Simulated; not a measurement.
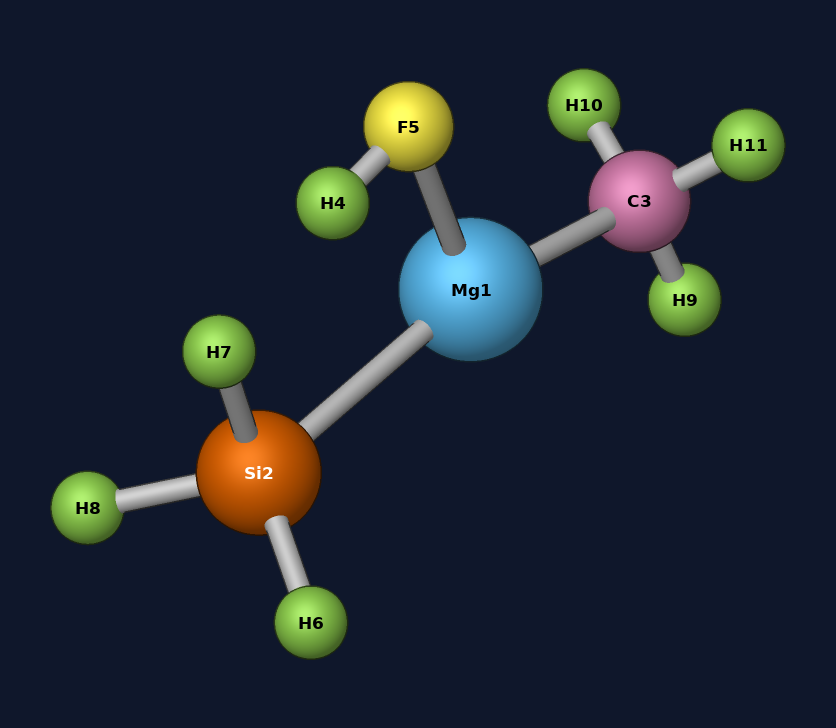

The questions are on Mulliken charges. Computed geometry: PBE0-D4/def2-TZVP optimisation. Method: RKS PBE0-D4/def2-TZVP.

Which atom carries the highest charge (most positive or least negative)?

Mg1 (0.74 e).

And the lowest?

C3 (−0.81 e).

Give the Mulliken charges atom by atom.

```tsv
atom	value (e)
Mg1	0.74
Si2	−0.29
C3	−0.81
H4	0.37
F5	−0.36
H6	−0.01
H7	−0.06
H8	−0.01
H9	0.14
H10	0.14
H11	0.14
```

Mulliken values depend strongly on the basis set and can even reverse the polarity of a bond.

Run time: the PBE0-D4/def2-TZVP run behind this (11 atoms in its input) took 77 s (wall time) on 4 threads of Arm Neoverse V1. The host was shared with other jobs. The program was a development build.
